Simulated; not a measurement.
# Ca2YSiP: a trial structure relaxed

The task: take a trial cell of Ca2YSiP to zero force and stress.

Program: an electronic-structure code. Level of theory: DFT PBE, scalar-relativistic, plane waves, PAW. These are calculated values, not measurements.

## 1. The system as given

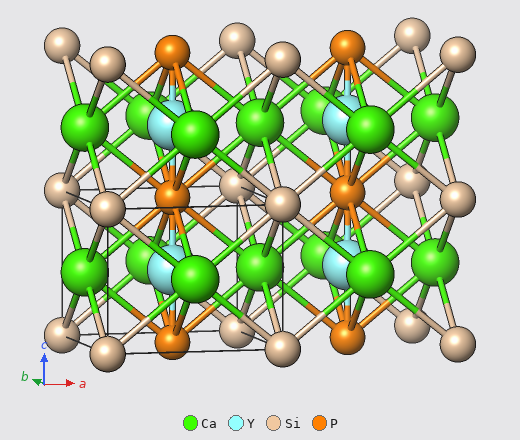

The starting structure, seen slightly off an axis (calcium green, yttrium teal, silicon light orange, phosphorus orange). 2×1×2 cells are drawn. Atoms on the faces are drawn again on the opposite ones.

Structure file:

```
Ca Y Si P
1.0
     5.05309    0.00000    0.00000
     0.00000    5.05309    0.00000
     0.00000    0.00000    4.06779
Ca Y Si P
2 1 1 1
Direct
  0.00000 0.50000 0.50000
  0.50000 0.00000 0.50000
  0.50000 0.50000 0.50000
  0.00000 0.00000 0.00000
  0.50000 0.50000 0.00000
```

Recipe of the guess: random cell by space group and Wyckoff sites (P4/mmm, No. 123). Its size is a rough estimate.

## 2. The guess as it stands, on a coarse mesh

Contents of input.yaml:

```yaml
crystal:
  lattice:
    - [5.05309059, 0.0, 0.0]
    - [0.0, 5.05309059, 0.0]
    - [0.0, 0.0, 4.06778964]
  atoms:
    - { symbol: Ca, position: [0.0, 0.5, 0.5] }
    - { symbol: Ca, position: [0.5, 0.0, 0.5] }
    - { symbol: "Y", position: [0.5, 0.5, 0.5] }
    - { symbol: Si, position: [0.0, 0.0, 0.0] }
    - { symbol: P, position: [0.5, 0.5, 0.0] }
basis:
  ecutwfc: 420
kpoints:
  mp_grid: { grid: [4, 4, 4] }
hamiltonian:
  xc: pbe
scf:
  occupations: { method: gaussian, width: 0.1 }
  lower_state_search: "off"
output:
  forces: true
  stress: true
  eigenvalues: true
```

Run with:

```
$ dft run input.yaml --threads 1 --pin off --max-ram 2048MiB --backend cpu --events-out ev --progress --plain --runs-dir out
```

Log, cut to the lines that bear on the results:

```text
[...]
SCF converged after 8 iterations
Free energy (F): -8864.436981 eV
[...]
E sigma→0 (E₀):  -8864.425182 eV
Entropy (-TS):   -0.023597 eV (-4.719 meV/atom)
Fermi energy:    9.981639 eV
[...]
--- Forces (eV/Å), atoms counted from 1 ---
  atom   1  Ca     0.00000000     0.00000000     0.00000000
  atom   2  Ca     0.00000000     0.00000000     0.00000000
  atom   3  Y      0.00000000     0.00000000     0.00000000
  atom   4  Si    -0.00000000    -0.00000000     0.00000000
  atom   5  P      0.00000000     0.00000000     0.00000000
[...]
--- Stress (GPa, compression-positive) ---
       15.003193       0.000000       0.000000
        0.000000      15.003193       0.000000
        0.000000       0.000000      58.901447
  P = ⅓ Tr σ = 29.6359 GPa (296.359 kbar)
--- Band table (eV; the first three rows and the last of 18) ---
  k-point 0: bands = ["-31.9170", "-30.9558", "-30.7106", "-13.9626", "-13.9626", "-13.1306", "-11.8916", "-11.8485", "-11.8485", "-11.7945", "-10.3226", "-10.3226", "-0.9244", "2.8180", "7.4462", "7.4462", "8.3138", "9.1278", "9.1278", "9.4887", "9.5963", "10.8864", "10.9644", "10.9644", [...]
[...]
```

It took 7.2 s on 1 thread of Arm Neoverse N1, shared host; peak memory 0.41 GiB.

Read-out: pressure 29.6 GPa, largest force 0.00 eV/Å, gap on this mesh none (metal). A guess like this is first relaxed loosely on the coarse mesh.

## 3. A loose first relaxation

input.yaml: that of step 2 with these lines changed.

```diff
@@ -24 +24,6 @@
   eigenvalues: true
+relax:
+  adjacent_minimum: "off"
+  f_tol: 0.04
+  max_steps: 70
+  cell: { stress_tol: 0.4 }
```

Run with:

```
$ dft run input.yaml --threads 1 --pin off --max-ram 2048MiB --backend cpu --events-out ev --progress --plain --runs-dir out
```

Log:

```text
Warning: RAYON_NUM_THREADS=1 ignored (pool sized by the plan → 1); use --threads N
Engine: dft, aarch64-unknown-linux-gnu
Pseudopotentials: kind: paw
Pseudopotential: Ca, paw, valence charge 10, recommended cutoff 420 eV (normal), Ca.paw
Pseudopotential: Y, paw, valence charge 11, recommended cutoff 420 eV (normal), Y.paw
Pseudopotential: Si, paw, valence charge 4, recommended cutoff 420 eV (normal), Si.paw
Pseudopotential: P, paw, valence charge 5, recommended cutoff 420 eV (normal), P.paw
Functional definition: PBE
  parameter kappa = 0.804
  parameter beta = 0.06672455060314922
  exchange = pbe_x(kappa = kappa, mu = beta*pi^2/3)
  correlation = pbe_c(beta = beta)
Crystal: 5 atoms, lattice volume = 103.866 Å³
Basis set: ecut = 420 eV, 2025 PW (Γ), exchange–correlation on 72×72×60 points (8 copies of the dense FFT grid, shifted against one another)
Bands: 25, of which v1, the nominal top of the filled ones, is band 20 counted from 1 (19 counted from 0)
Symmetry: 16 space group operations
Space group: P4/mmm (ITA 123), of the structure as read, at distance tolerance 4.7e-5 Å
k-points: 18 of 64
Non-local potential: Ca, projectors of the file, l = 0: 3, l = 1: 2, l = 2: 2
Non-local potential: Y, projectors of the file, l = 0: 3, l = 1: 2, l = 2: 2, l = 3: 1
Non-local potential: Si, projectors of the file, l = 0: 2, l = 1: 2, l = 2: 2
Non-local potential: P, projectors of the file, l = 0: 2, l = 1: 2, l = 2: 2
PAW form: soft (Blöchl's): semilocal exchange-correlation on the pseudo side does not see the compensation charge
PAW one-centre angular grid: Ca, 110 points (default); XC on 64 Gauss nodes
PAW one-centre angular grid: Y, 590 points (default); XC on 64 Gauss nodes
PAW one-centre angular grid: Si, 110 points (default); XC on 64 Gauss nodes
PAW one-centre angular grid: P, 110 points (default); XC on 64 Gauss nodes
Initial density: superposition of atomic densities (neutral atoms: chi_scale 0, normalization atom), corrected by the library's trained network
Initial wavefunctions: pseudopotential atomic-orbital guess
Functional: x = pbe(κ = 0.804, μ = 0.2195149727645171), c = pbe(β = 0.06672455060314922)
SCF iter   1: F=—  HF=-8864.624770 eV  |F-HF|=—  |Δ(HF+E_count)|=         —  Δρ=1.56e-2  dr2=9.85e-1  ethr=1.77e-3  ⟨swp⟩=10.4  Hψ=2739  notcnv=0
preconditioner: auto → Kerker (q_TF=auto, 2.327 Å⁻¹)  [metal: Δε(μ)=0.058 eV  Ē_g=5.048 eV  σ=0.100 eV  W_gap=0.31  n_scr=18 (ndim 8)  ℏωp=14.6 eV  f_vac=0.000  D(μ)=2.96/eV (n_scr^D=18)]
SCF iter   2: F=—  HF=-8864.474551 eV  |F-HF|=—  |Δ(HF+E_count)|=   1.50e-1  Δρ=7.95e-3  dr2=1.80e-1  ethr=1.77e-3  ⟨swp⟩=2.2  Hψ=672  notcnv=0  defer=7
SCF iter   3: F=—  HF=-8864.438395 eV  |F-HF|=—  |Δ(HF+E_count)|=   3.62e-2  Δρ=2.53e-3  dr2=9.83e-3  ethr=4.50e-4  ⟨swp⟩=2.4  Hψ=639  notcnv=0  defer=9
SCF iter   4: F=—  HF=-8864.437002 eV  |F-HF|=—  |Δ(HF+E_count)|=   1.39e-3  Δρ=1.05e-3  dr2=2.35e-3  ethr=2.46e-5  ⟨swp⟩=2.1  Hψ=624  notcnv=0  defer=9
SCF iter   5: F=—  HF=-8864.436677 eV  |F-HF|=—  |Δ(HF+E_count)|=   3.25e-4  Δρ=3.30e-4  dr2=2.30e-4  ethr=5.87e-6  ⟨swp⟩=2.1  Hψ=565  notcnv=0  defer=9
SCF iter   6: F=—  HF=-8864.436650 eV  |F-HF|=—  |Δ(HF+E_count)|=   2.69e-5  Δρ=9.92e-5  dr2=2.03e-5  ethr=5.74e-7  ⟨swp⟩=2.1  Hψ=578  notcnv=0  defer=9
SCF iter   7: F=—  HF=-8864.436981 eV  |F-HF|=—  |Δ(HF+E_count)|=   3.31e-4  Δρ=3.47e-5  dr2=2.22e-6  ethr=5.08e-8  ⟨swp⟩=2.3  Hψ=792  notcnv=0  defer=7
SCF iter   8: F=-8864.436981 eV  HF=-8864.436981 eV  |F-HF|=8.33e-9  |Δ(HF+E_count)|=   8.93e-8  Δρ=7.28e-6  dr2=8.60e-8  ethr=2.50e-10  ⟨swp⟩=7.2  Hψ=2420  notcnv=0
SCF 1 converged in 8 iterations: F = -8864.436981 eV  dr2 = 8.60e-8
relax step   1: F+E_penalty+E_count = -8864.43698076 eV  Δ(F+E_penalty+E_count) = +0.000e0 eV  max|allowed force component| = 2.489e-29 eV/Å  Δτ_max = 0.0000 Å  P = +29.636 GPa  Ω = 103.866 Å³  (8 SCF iters, dr2 threshold 1.00e-7 eV, accepted)
Crystal: 5 atoms, lattice volume = 111.794 Å³
Basis set: ecut = 420 eV, 2191 PW (Γ), exchange–correlation on 72×72×60 points (8 copies of the dense FFT grid, shifted against one another)
Initial density: handed on by an earlier stage of this run
Initial wavefunctions: those handed on with the density
iter 1 solved again at ethr=7.00e-4 eV; its pass at ethr=3.10e-3 eV (dr2=2.80e-1 eV) is discarded
SCF iter   1: F=—  HF=-8866.297038 eV  |F-HF|=—  |Δ(HF+E_count)|=         —  Δρ=8.39e-3  dr2=2.84e-1  ethr=7.00e-4  ⟨swp⟩=1.3  Hψ=2767  notcnv=0
preconditioner: auto → Kerker (q_TF=auto, 2.299 Å⁻¹)  [metal: Δε(μ)=0.013 eV  Ē_g=4.724 eV  σ=0.100 eV  W_gap=0.07  n_scr=26 (ndim 8)  ℏωp=14.0 eV  f_vac=0.000  D(μ)=5.87/eV (n_scr^D=48)]
SCF iter   2: F=—  HF=-8866.260896 eV  |F-HF|=—  |Δ(HF+E_count)|=   3.61e-2  Δρ=3.71e-3  dr2=2.04e-2  ethr=7.00e-4  ⟨swp⟩=1.9  Hψ=499  notcnv=0
preconditioner: auto → Resta (q_TF=auto, 2.299 Å⁻¹)  ε∞=9.8  [insulator: Δε(μ)=0.101 eV  Ē_g=4.730 eV  σ=0.100 eV  W_gap=0.52  n_scr=26 (ndim 8)  ℏωp=14.0 eV  f_vac=0.000  D(μ)=4.52/eV (n_scr^D=30)  ε∞_Penn≈9.8]
SCF iter   3: F=—  HF=-8866.256888 eV  |F-HF|=—  |Δ(HF+E_count)|=   4.01e-3  Δρ=1.49e-3  dr2=2.41e-3  ethr=5.10e-5  ⟨swp⟩=1.9  Hψ=593  notcnv=0
SCF iter   4: F=—  HF=-8866.256704 eV  |F-HF|=—  |Δ(HF+E_count)|=   1.84e-4  Δρ=3.77e-4  dr2=2.37e-4  ethr=6.04e-6  ⟨swp⟩=2.0  Hψ=741  notcnv=0
SCF iter   5: F=—  HF=-8866.256974 eV  |F-HF|=—  |Δ(HF+E_count)|=   2.70e-4  Δρ=9.78e-5  dr2=2.12e-5  ethr=5.92e-7  ⟨swp⟩=2.0  Hψ=597  notcnv=0
SCF iter   6: F=—  HF=-8866.256978 eV  |F-HF|=—  |Δ(HF+E_count)|=   3.30e-6  Δρ=2.31e-5  dr2=7.97e-7  ethr=5.31e-8  ⟨swp⟩=2.0  Hψ=577  notcnv=0
SCF iter   7: F=-8866.256978 eV  HF=-8866.256978 eV  |F-HF|=4.26e-8  |Δ(HF+E_count)|=   8.16e-8  Δρ=7.45e-6  dr2=8.84e-8  ethr=1.25e-9  ⟨swp⟩=8.0  Hψ=2170  notcnv=0
SCF 2 converged in 7 iterations: F = -8866.256978 eV  dr2 = 8.84e-8
relax step   2: F+E_penalty+E_count = -8866.25697762 eV  Δ(F+E_penalty+E_count) = -1.820e0 eV  max|allowed force component| = 5.009e-30 eV/Å  Δτ_max = 0.0000 Å  P = +21.363 GPa  Ω = 111.794 Å³  energy of the carried Pulay correction = -7.259e-4 eV  (7 SCF iters, dr2 threshold 5.00e-7 eV, accepted)
Crystal: 5 atoms, lattice volume = 121.416 Å³
Basis set: ecut = 420 eV, 2415 PW (Γ), exchange–correlation on 72×72×60 points (8 copies of the dense FFT grid, shifted against one another)
iter 1 solved again at ethr=1.63e-3 eV; its pass at ethr=3.10e-3 eV (dr2=6.50e-1 eV) is discarded
SCF iter   1: F=—  HF=-8867.658847 eV  |F-HF|=—  |Δ(HF+E_count)|=         —  Δρ=1.07e-2  dr2=6.58e-1  ethr=1.63e-3  ⟨swp⟩=1.0  Hψ=2724  notcnv=0
preconditioner: auto → Kerker (q_TF=auto, 2.267 Å⁻¹)  [metal: Δε(μ)=0.035 eV  Ē_g=4.588 eV  σ=0.100 eV  W_gap=0.19  n_scr=26 (ndim 8)  ℏωp=13.5 eV  f_vac=0.000  D(μ)=5.48/eV (n_scr^D=48)]
SCF iter   2: F=—  HF=-8867.577861 eV  |F-HF|=—  |Δ(HF+E_count)|=   8.10e-2  Δρ=3.66e-3  dr2=3.10e-2  ethr=1.63e-3  ⟨swp⟩=2.0  Hψ=494  notcnv=0
SCF iter   3: F=—  HF=-8867.572003 eV  |F-HF|=—  |Δ(HF+E_count)|=   5.86e-3  Δρ=1.64e-3  dr2=5.32e-3  ethr=7.76e-5  ⟨swp⟩=2.1  Hψ=683  notcnv=0
SCF iter   4: F=—  HF=-8867.571257 eV  |F-HF|=—  |Δ(HF+E_count)|=   7.47e-4  Δρ=4.51e-4  dr2=3.96e-4  ethr=1.33e-5  ⟨swp⟩=2.0  Hψ=601  notcnv=0
SCF iter   5: F=—  HF=-8867.571471 eV  |F-HF|=—  |Δ(HF+E_count)|=   2.14e-4  Δρ=1.44e-4  dr2=5.39e-5  ethr=9.91e-7  ⟨swp⟩=2.2  Hψ=662  notcnv=0
SCF iter   6: F=—  HF=-8867.571486 eV  |F-HF|=—  |Δ(HF+E_count)|=   1.44e-5  Δρ=4.02e-5  dr2=2.95e-6  ethr=1.35e-7  ⟨swp⟩=2.1  Hψ=583  notcnv=0
SCF iter   7: F=-8867.571486 eV  HF=-8867.571486 eV  |F-HF|=7.65e-8  |Δ(HF+E_count)|=   1.41e-7  Δρ=1.26e-5  dr2=3.72e-7  ethr=1.25e-9  ⟨swp⟩=8.3  Hψ=2234  notcnv=0
SCF 3 converged in 7 iterations: F = -8867.571486 eV  dr2 = 3.72e-7
relax step   3: F+E_penalty+E_count = -8867.57148561 eV  Δ(F+E_penalty+E_count) = -1.315e0 eV  max|allowed force component| = 6.508e-30 eV/Å  Δτ_max = 0.0000 Å  P = +13.921 GPa  Ω = 121.416 Å³  energy of the carried Pulay correction = -1.534e-3 eV  (7 SCF iters, dr2 threshold 5.00e-7 eV, accepted)
[... from here on, the SCF cycles and remarks between the steps are left out ...]
relax step   4: F+E_penalty+E_count = -8868.61330220 eV  Δ(F+E_penalty+E_count) = -1.042e0 eV  max|allowed force component| = 4.220e-30 eV/Å  Δτ_max = 0.0000 Å  P = +8.865 GPa  Ω = 135.375 Å³  energy of the carried Pulay correction = -2.581e-3 eV  (8 SCF iters, dr2 threshold 5.00e-7 eV, accepted)
relax step   5: F+E_penalty+E_count = -8869.20519844 eV  Δ(F+E_penalty+E_count) = -5.919e-1 eV  max|allowed force component| = 8.094e-29 eV/Å  Δτ_max = 0.0000 Å  P = +5.060 GPa  Ω = 147.208 Å³  energy of the carried Pulay correction = -3.388e-3 eV  (8 SCF iters, dr2 threshold 5.00e-7 eV, accepted)
relax step   6: F+E_penalty+E_count = -8869.54771978 eV  Δ(F+E_penalty+E_count) = -3.425e-1 eV  max|allowed force component| = 2.635e-29 eV/Å  Δτ_max = 0.0000 Å  P = +0.953 GPa  Ω = 166.296 Å³  energy of the carried Pulay correction = -4.520e-3 eV  (8 SCF iters, dr2 threshold 5.00e-7 eV, accepted)
relax step   7: F+E_penalty+E_count = -8869.59551935 eV  Δ(F+E_penalty+E_count) = -4.780e-2 eV  max|allowed force component| = 4.497e-30 eV/Å  Δτ_max = 0.0000 Å  P = +0.030 GPa  Ω = 174.933 Å³  energy of the carried Pulay correction = -4.969e-3 eV  (7 SCF iters, dr2 threshold 5.00e-7 eV, accepted)
relax step   8: F+E_penalty+E_count = -8869.60578807 eV  Δ(F+E_penalty+E_count) = -1.027e-2 eV  max|allowed force component| = 6.350e-30 eV/Å  Δτ_max = 0.0000 Å  P = +0.062 GPa  Ω = 178.036 Å³  energy of the carried Pulay correction = -5.115e-3 eV  (7 SCF iters, dr2 threshold 5.00e-7 eV, accepted)
relax step   9: F+E_penalty+E_count = -8869.72915060 eV  Δ(F+E_penalty+E_count) = -1.234e-1 eV  max|allowed force component| = 1.503e-29 eV/Å  Δτ_max = 0.0000 Å  P = +0.916 GPa  Ω = 178.036 Å³  stress off target by 1.14e0 GPa  SCF on the basis re-selected at this cell (its energy is not comparable with the rows above)  (6 SCF iters)
relax step  10: F+E_penalty+E_count = -8869.75914585 eV  Δ(F+E_penalty+E_count) = -3.000e-2 eV  max|allowed force component| = 5.009e-30 eV/Å  Δτ_max = 0.0000 Å  P = +0.015 GPa  Ω = 188.838 Å³  energy of the carried Pulay correction = -6.179e-4 eV  (7 SCF iters, dr2 threshold 5.00e-7 eV, accepted)
Basis set: ecut = 420 eV, 3693 PW (Γ), exchange–correlation on 90×90×72 points (8 copies of the dense FFT grid, shifted against one another)
iter 1 solved again at ethr=9.88e-6 eV; its pass at ethr=3.10e-3 eV (dr2=3.95e-3 eV) is discarded
SCF iter   1: F=—  HF=-8869.759744 eV  |F-HF|=—  |Δ(HF+E_count)|=         —  Δρ=4.58e-5  dr2=1.24e-6  ethr=9.88e-6  ⟨swp⟩=3.6  Hψ=3795  notcnv=0
eigensolver tolerance schedule: the retry pair's looser diagonalisation over-reported the residual by 3179.74 of it (diagonalisation noise at an unbounded share of the residual, at the tolerance the schedule requests for it); recorded, not acted on — ethr = c·dr2/N_el stays at c = 1.0e-1
preconditioner: auto → Kerker (q_TF=auto, 2.106 Å⁻¹)  [metal: Δε(μ)=0.022 eV  Ē_g=3.751 eV  σ=0.100 eV  W_gap=0.12  n_scr=30 (ndim 8)  ℏωp=10.8 eV  f_vac=0.000  D(μ)=9.98/eV (n_scr^D=88)]
SCF iter   2: F=—  HF=-8869.759730 eV  |F-HF|=—  |Δ(HF+E_count)|=   1.39e-5  Δρ=2.33e-5  dr2=2.67e-7  ethr=3.11e-9  ⟨swp⟩=3.3  Hψ=969  notcnv=0
SCF iter   3: F=—  HF=-8869.759731 eV  |F-HF|=—  |Δ(HF+E_count)|=   1.58e-6  Δρ=5.52e-6  dr2=8.25e-8  ethr=6.68e-10  ⟨swp⟩=2.0  Hψ=594  notcnv=0
SCF iter   4: F=—  HF=-8869.759731 eV  |F-HF|=—  |Δ(HF+E_count)|=   6.61e-8  Δρ=1.85e-6  dr2=1.50e-8  ethr=2.06e-10  ⟨swp⟩=2.1  Hψ=548  notcnv=0
iter 5 did not close the SCF: its close was put off for the readings that it lacked (scf_convergence_deferred on its scf_iter line)
SCF iter   5: F=-8869.759731 eV  HF=-8869.759731 eV  |F-HF|=1.95e-10  |Δ(HF+E_count)|=   7.05e-9  Δρ=4.51e-7  dr2=1.21e-9  ethr=3.75e-11  ⟨swp⟩=2.0  Hψ=585  notcnv=0
SCF iter   6: F=-8869.759731 eV  HF=-8869.759731 eV  |F-HF|=6.18e-11  |Δ(HF+E_count)|=  1.56e-10  Δρ=1.87e-7  dr2=1.82e-10  ethr=3.03e-12  ⟨swp⟩=5.6  Hψ=2051  notcnv=0
SCF 11 converged in 6 iterations: F = -8869.759731 eV  dr2 = 1.82e-10
relax step  11: F+E_penalty+E_count = -8869.75973136 eV  Δ(F+E_penalty+E_count) = -5.855e-4 eV  max|allowed force component| = 4.733e-30 eV/Å  Δτ_max = 0.0000 Å  P = +0.014 GPa  Ω = 188.838 Å³  stress off target by 2.26e-1 GPa  SCF on the basis re-selected at this cell (its energy is not comparable with the rows above)  (6 SCF iters)
basis re-selected at this cell: Δ(F+E_penalty+E_count) = -5.855e-4 eV, ΔP = -0.001 GPa vs the last step (what re-selecting the basis moved, of the pressure what is left beyond the Pulay correction that the steps carried, after the strain that the cell walked since its last selection, with what the two solves' SCF thresholds leave and, on support functions, any second-order correction that the steps lacked; it is no measure of the basis error at this ecutwfc). The dense FFT grid was sized anew with the basis: this SCF ran on 45×45×36 points, the steps before it on 40×40×36, so part of this shift can come from that change (see relax.cell in the input reference). This SCF's stress stands 2.26e-1 GPa from its target on what of the cell is left free (relax.cell.stress_tol is 4.00e-1 GPa) and its largest allowed force component is 4.73e-30 eV/Å (relax.f_tol is 4.00e-2 eV/Å): within both
SCF converged after 6 iterations
Free energy (F): -8869.759731 eV
Harris-Foulkes:  -8869.759731 eV  (|F-HF|=6.18e-11)
Internal energy: -8869.709822 eV  (E = F + TS)
E sigma→0 (E₀):  -8869.734777 eV
Entropy (-TS):   -0.049909 eV (-9.982 meV/atom)
Fermi energy:    4.330527 eV
--- Per-component energies (eV) ---
  E_band       = -538.906271
  E_kinetic    = 963.864417
  E_local      = -3026.741451  (includes V_loc(G=0)·N_el)
  E_nonlocal   = 238.433313
  E_hartree    = 1058.897659
  E_xc         = -558.267555
  E_vxc        = -640.489636  (∫ρ·V_xc dr)
  E_paw        = -5623.376755  (= ΣΔE_a)
  E_vpaw       = -191.768025  (= ΣTr[D̂ρ^β])
  E_aug_tail   = 0.000003  (compensation charges beyond the density's cutoff)
  E_ewald      = -1922.519453
  E_smearing   = -0.049909  (= −TS)
  E_closure    = -0.000000  (closes the sum)
  Σ components = -8869.759731   (vs F -8869.759731, Δ=0.00e0)
--- Forces (eV/Å), atoms counted from 1 ---
  atom   1  Ca    -0.00000000     0.00000000     0.00000000
  atom   2  Ca     0.00000000     0.00000000     0.00000000
  atom   3  Y      0.00000000     0.00000000     0.00000000
  atom   4  Si     0.00000000     0.00000000     0.00000000
  atom   5  P      0.00000000    -0.00000000     0.00000000
  max |Σ_I F_I| component: 1.28e-29 eV/Å
--- Stress (GPa, compression-positive) ---
        0.133400       0.000000       0.000000
        0.000000       0.133400       0.000000
        0.000000       0.000000      -0.226024
  P = ⅓ Tr σ = 0.0136 GPa (0.136 kbar)
--- Band table (eV; the first three rows and the last of 18) ---
  k-point 0: bands = ["-37.9388", "-37.8231", "-37.7723", "-19.1107", "-19.1107", "-18.8163", "-18.8059", "-18.7441", "-18.7441", "-17.9368", "-17.9368", "-17.8927", "-5.0329", "-2.2049", "2.7308", "2.7769", "2.7769", "3.8358", "3.9797", "3.9880", "4.7691", "4.7691", "4.8215", "4.8215", "4.9282"]
  k-point 1: bands = ["-37.9386", "-37.8230", "-37.7722", "-19.1104", "-19.1104", "-18.8184", "-18.8075", "-18.7440", "-18.7440", "-17.9364", "-17.9364", "-17.9156", "-4.6338", "-2.0864", "1.9230", "2.3903", "2.3903", "2.9937", "4.0606", "4.0968", "4.1530", "4.5198", "4.5198", "5.7737", "5.7737"]
  k-point 2: bands = ["-37.9383", "-37.8230", "-37.7720", "-19.1100", "-19.1100", "-18.8205", "-18.8090", "-18.7439", "-18.7439", "-17.9383", "-17.9360", "-17.9360", "-4.1331", "-1.9518", "0.9137", "2.1064", "2.1064", "2.3363", "4.0674", "4.1383", "4.2072", "4.5293", "4.5293", "6.3116", "6.3116"]
  k-point 17: bands = ["-37.8865", "-37.8243", "-37.8243", "-18.9261", "-18.9076", "-18.8114", "-18.8114", "-18.7577", "-18.7316", "-18.1589", "-18.1589", "-17.9467", "-4.0968", "-1.9871", "1.2756", "1.9819", "1.9819", "2.9801", "4.3135", "4.3135", "4.7718", "4.8499", "4.8499", "6.1013", "6.1038"]
--- Relaxed structure (9 steps of the walk, 9 accepted, 2 SCFs on fresh bases) ---
  F+E_penalty+E_count = -8869.75973136 eV   max|allowed force component| = 4.733e-30 eV/Å   (the final SCF, on the basis selected at the relaxed cell)
  cell:  # Å, volume = 188.8378 Å³
    - [6.12603605793561, 2.8984649572498046e-33, 0.0]
    - [-2.070332112321289e-33, 6.12603605793561, 0.0]
    - [0.0, 0.0, 5.031875637870176]
  atoms:
    - { symbol: Ca, position: [7.137423490004975e-35, 0.5, 0.5] }
    - { symbol: Ca, position: [0.5, -4.5036933786535435e-36, 0.5] }
    - { symbol: Y, position: [0.5, 0.5, 0.5] }
    - { symbol: Si, position: [1.0885538558024899e-34, 7.555783106336096e-35, 0.0] }
    - { symbol: P, position: [0.5, 0.5, 0.0] }
```

Run time: 98 s. Hardware: 1 thread of Arm Neoverse N1, shared host; peak memory 0.49 GiB.

The steps of the relaxation:

| step | E - E(step 1) (eV/cell) | largest force component (eV/Å) | pressure (GPa) | volume (Å³) |
| --- | --- | --- | --- | --- |
| 1 | 0.0000 | 0.0000 | 29.64 | 103.87 |
| 2 | -1.8200 | 0.0000 | 21.36 | 111.79 |
| 3 | -3.1345 | 0.0000 | 13.92 | 121.42 |
| 4 | -4.1763 | 0.0000 | 8.86 | 135.37 |
| 5 | -4.7682 | 0.0000 | 5.06 | 147.21 |
| 6 | -5.1107 | 0.0000 | 0.95 | 166.30 |
| 7 | -5.1585 | 0.0000 | 0.03 | 174.93 |
| 8 | -5.1688 | 0.0000 | 0.06 | 178.04 |
| 9 | -5.2922 | 0.0000 | 0.92 | 178.04 |
| 10 | -5.3222 | 0.0000 | 0.01 | 188.84 |
| 11 | -5.3227 | 0.0000 | 0.01 | 188.84 |

Step 1 is the start. Steps 9, 11 each repeat the geometry before them on a plane-wave basis chosen anew, so the energy can jump there without any move.

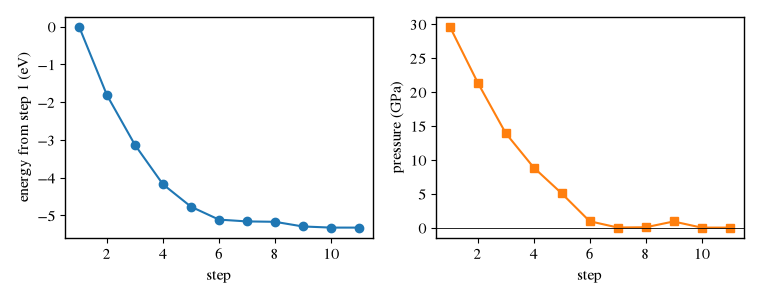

Energy and pressure along the relaxation.

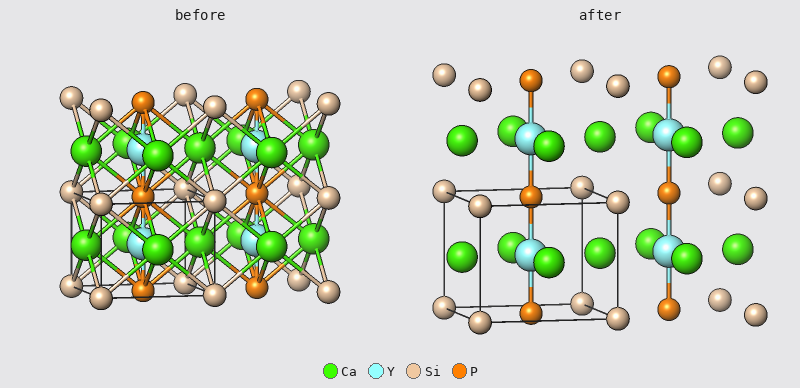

The structure before (left) and after (right) the relaxation, drawn at the same scale.

|  | before | after | change |
| --- | --- | --- | --- |
| a (Å) | 5.053 | 6.126 | +21.2 % |
| b (Å) | 5.053 | 6.126 | +21.2 % |
| c (Å) | 4.068 | 5.032 | +23.7 % |
| volume (Å³/atom) | 20.77 | 37.77 | +81.8 % |
| shortest distance (Å) | 2.034 | 2.516 | +23.7 % |
| space group (0.01 Å) | P4/mmm | P4/mmm | same |

Forces and stress were held to the start's 16 operations: a distortion of lower symmetry was not tested.

[end of part 1 of 2]
